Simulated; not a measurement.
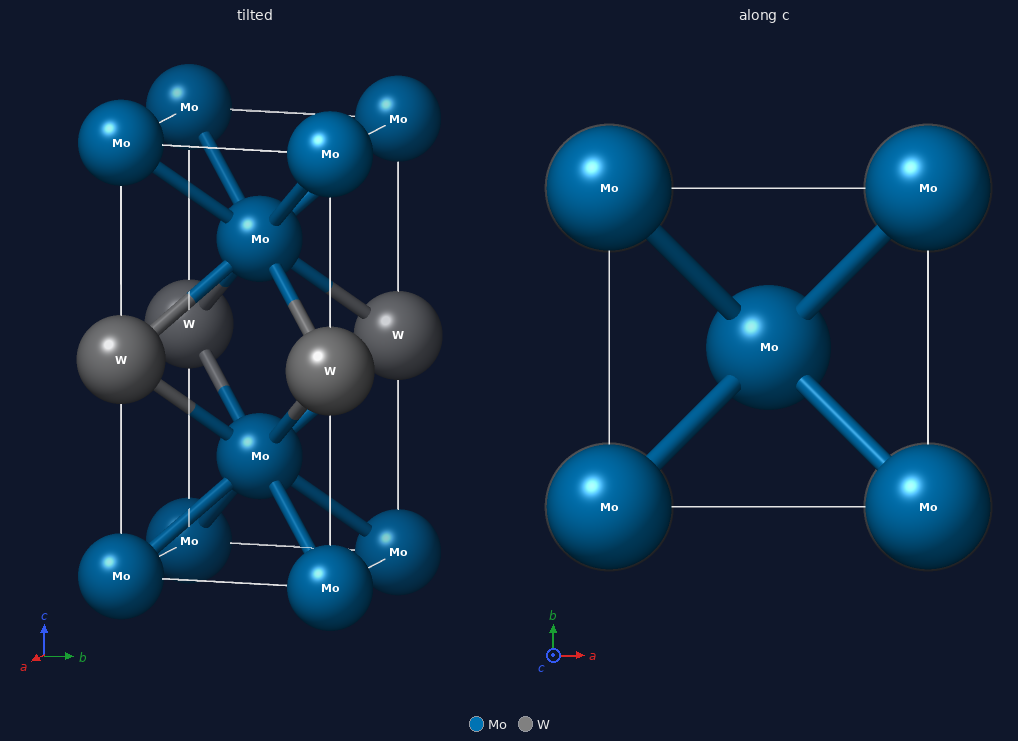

A ball-and-stick rendering, viewed slightly off an axis and along the c axis. Lines trace the edges of the conventional unit cell.

Mo₃W, space group P4/mmm (No. 123), a = 3.166 Å, b = 3.166 Å, c = 6.337 Å, α = 90.00°, β = 90.00°, γ = 90.00°. The model was built from a structure type filled with these elements by a generator (whether the compound takes this form wasn't checked). Earlier steps of the study may have refined or changed the cell and positions. An electronic-structure calculation with the program was run on it.

This one geometry was computed with an electronic-structure code (DFT, plane waves, PAW) at three levels of theory: PBE with spin-orbit coupling, r2SCAN and PBE.

**Which level gives the highest pressure at this volume, and what does that say about its equilibrium volume?**

Highest: PBE with spin-orbit coupling (0.1 GPa) and PBE (0.0 GPa), which points to the largest equilibrium volume. Lowest, with the smallest volume: r2SCAN (-3.0 GPa). Levels within 0.5 GPa of each other can't be told apart.

**How does the band gap change with the level of theory?**

All levels give a metal.

**Collect the results in a table.**

| level | cutoff (eV) | k-mesh of the run's cell | gap (eV) | pressure (GPa) |
| --- | --- | --- | --- | --- |
| PBE with spin-orbit coupling | 420 | 14×14×8 | metal | 0.1 |
| r2SCAN | 500 | 14×14×8 | metal | -3.0 |
| PBE | 420 | 14×14×8 | metal | 0.0 |

Gaps are taken on the k-mesh, the band path or extra points of each run.

Wall times with 4 atoms in the input: PBE single point, 46 s; r2SCAN single point, 62 s; PBE single point with spin-orbit coupling, 1.9 min. They ran on one thread of Intel Xeon 6975P-C (Granite Rapids). Launch command: `dft run input.yaml --threads 1 --pin off --max-ram 3072MiB --backend cpu --events-out ev --progress --plain --runs-dir out`. This isn't a like-for-like benchmark. The hosts were shared, so the times are rough. The program was a development build.
